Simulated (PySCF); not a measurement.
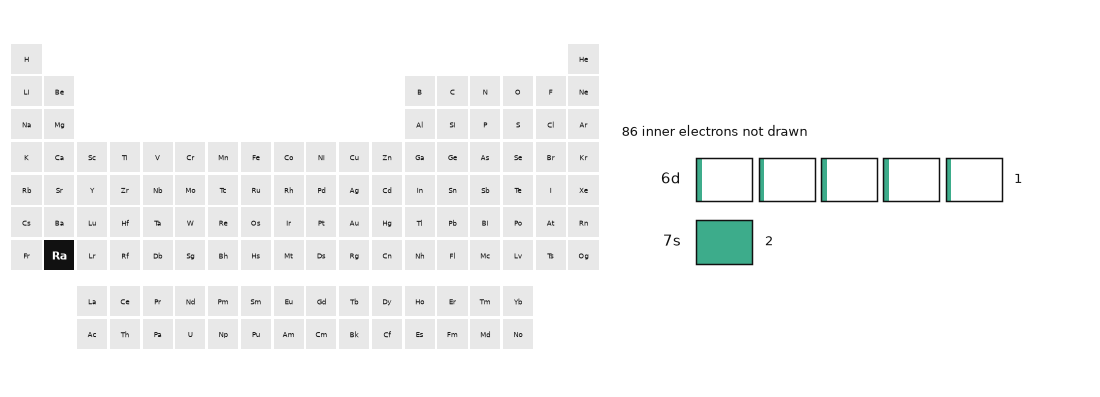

Fig. 1: Left, the place of radium in the periodic table; right, the outer shells of the nominal configuration: a box for each of the 2l + 1 orbitals, shaded by the share of the shell that is filled, with the electron count at the right.

**Atomic calculation, with input and output: Ra⁻**

Ra⁻, configuration 1s2 2s2 2p6 3s2 3p6 3d10 4s2 4p6 4d10 4f14 5s2 5p6 5d10 6s2 6p6 6d1 7s2, multiplicity 2. Computed at this level: unrestricted HF, aug-cc-pwCVTZ-X2C, spin-free X2C-1e, Gaussian nucleus (PySCF).

## The input
```python
from pyscf import gto, scf, dft, mp, cc
import basis_set_exchange as bse
mol = gto.M(atom="Ra 0 0 0", charge=-1, spin=1, symmetry="D2h",
            basis=gto.basis.parse(bse.get_basis("aug-cc-pwCVTZ-X2C", elements=["Ra"], fmt="nwchem")),
            nucmod="G")
mf = scf.UHF(mol).sfx2c1e()
mf.irrep_nelec = {'Ag': (13, 13), 'B1g': (4, 3), 'B2g': (3, 3), 'B3g': (3, 3), 'Au': (1, 1), 'B1u': (7, 7), 'B2u': (7, 7), 'B3u': (7, 7)}
mf.kernel()
```

The script is an equivalent of what the driver set up; the driver started from orbitals of its own, so the log can be shorter than this script's would be, and it computed the properties (radii, ⟨L²⟩, response) afterwards. It held the occupations shell by shell, which the script's counts by irreducible representation don't always enforce.

Hardware: 1 CPU thread, shared host.

## Output (extracts)
```
damping factor = 0
level_shift factor = 0
DIIS = <class 'pyscf.scf.diis.CDIIS'>
diis_start_cycle = 1
diis_space = 10
diis_damp = 0
SCF conv_tol = 1e-09
SCF conv_tol_grad = None
number electrons alpha = 45  beta = 44
cycle= 1 E= -24971.6985421794  delta_E= -4.32e-05  |g|= 0.00132  |ddm|= 0.0134
cycle= 2 E= -24971.6985530716  delta_E= -1.09e-05  |g|= 0.00079  |ddm|= 0.00748
cycle= 3 E= -24971.698559069  delta_E= -6e-06  |g|= 0.000364  |ddm|= 0.00956
cycle= 4 E= -24971.6985605672  delta_E= -1.5e-06  |g|= 0.000235  |ddm|= 0.00526
cycle= 5 E= -24971.6985614838  delta_E= -9.17e-07  |g|= 0.000153  |ddm|= 0.00423
cycle= 6 E= -24971.6985619262  delta_E= -4.42e-07  |g|= 8.31e-05  |ddm|= 0.00322
cycle= 7 E= -24971.6985620752  delta_E= -1.49e-07  |g|= 1.36e-05  |ddm|= 0.0027
cycle= 8 E= -24971.6985620781  delta_E= -2.95e-09  |g|= 4.34e-06  |ddm|= 0.000299
cycle= 9 E= -24971.6985620784  delta_E= -3.42e-10  |g|= 1.71e-06  |ddm|= 0.000158
converged SCF energy = -24971.6985620784  <S^2> = 0.75096938  2S+1 = 2.0009691
```

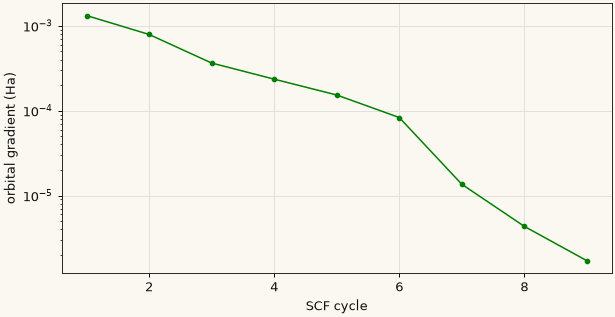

Fig. 2: Convergence: orbital gradient against the SCF cycle. The residual falls at every step. It goes from 0.0013 to 1.7×10⁻⁶ in 9 steps.

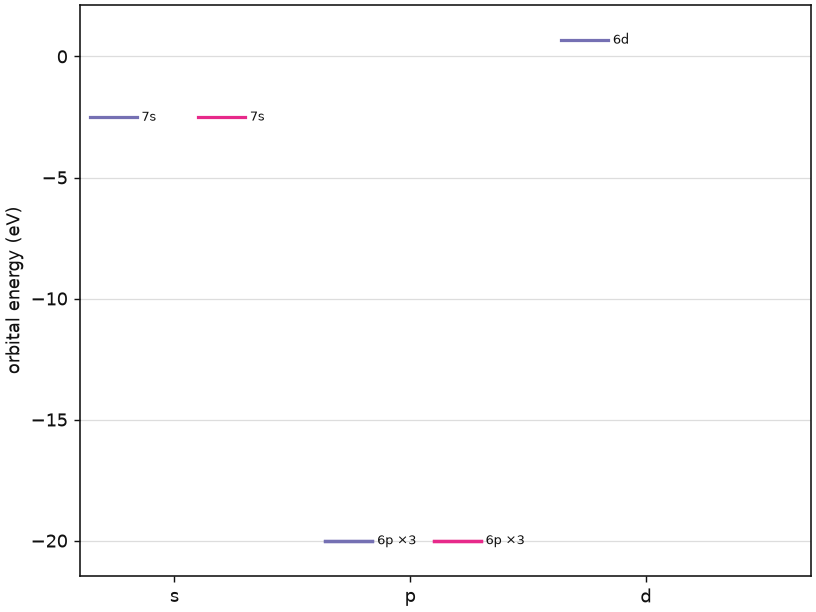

Fig. 3: Orbital energies of the mean field, from the top down to −20.0 eV, by angular momentum, α spin at the left of each column and β at the right; ×n counts the orbitals under one label. The highest filled orbital is 6d α at 0.690 eV, the lowest empty one p α at 1.60 eV. A filled level above zero isn't a property of the atom (see the remarks).

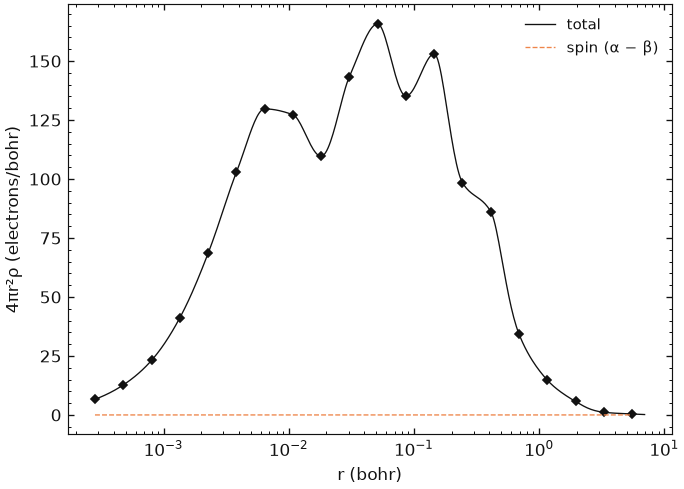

Fig. 4: Spherically averaged radial density 4πr²ρ of the mean field and its spin part; markers are the stored points, which are sparse, and the line is a monotone interpolation between them. The largest stored value is 166 electrons/bohr at r = 0.051 bohr. Root-mean-square radii of the shells: 5p 0.875, 5d 1.06, 6s 1.81, 6p 2.22, 7s 5.44, 6d 15.1 bohr. That of 6d is set by the basis, since the level lies above zero.

## Key numbers

```
      quantity                                        value
       outcome  converged; a filled orbital lies above zero
  total energy                          −24971.6986 hartree
          ⟨S²⟩                                        0.751
          ⟨L²⟩                                         6.00
SCF iterations                                            9
      CPU time                      5.5 s (integrals apart)
```

## Remarks

The highest filled orbital (6d, 0.690 eV) lies above zero. Hartree–Fock in this basis doesn't bind the extra electron, and only the finite basis holds it. Radii and densities are those of the two-component orbitals, without the picture-change correction, so the innermost s shells come out slightly too small (about 1 % for 1s near Z = 40, more for heavier atoms).
